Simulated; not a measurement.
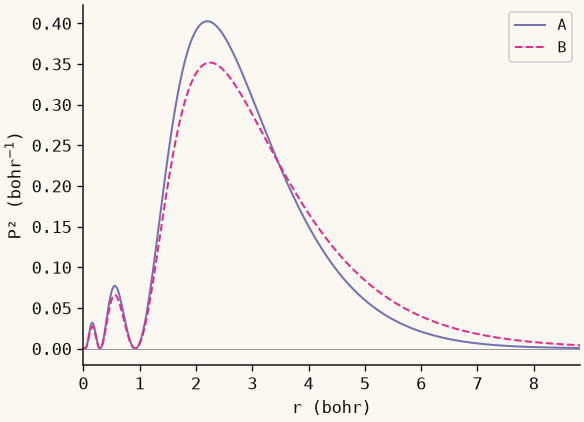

Atomic cerium (Ce) was computed in two configurations: [Xe] 4f1 5d2 6s1 (high spin); [Xe] 4f1 5d2 7p1 (high spin). All numbers are computed, not measured: scalar-relativistic Kohn-Sham, BLYP, spin-polarised, spherical densities, point nucleus (the in-house radial solver).

The plot shows P² of the 5d up orbital in both runs (large components where relativistic).

Q: Assign A and B.

Answer: A is [Xe] 4f1 5d2 7p1 (high spin) (⟨r⟩ = 2.84 bohr, eigenvalue −5.17 eV); B is [Xe] 4f1 5d2 6s1 (high spin) (⟨r⟩ = 3.15 bohr, eigenvalue −2.27 eV). The orbital is smaller where the other electrons screen the nucleus less.

Run times: of two timed runs behind this, the shorter needed 0.3 s of wall time and the longer 0.52 s, on one thread (processor not recorded).
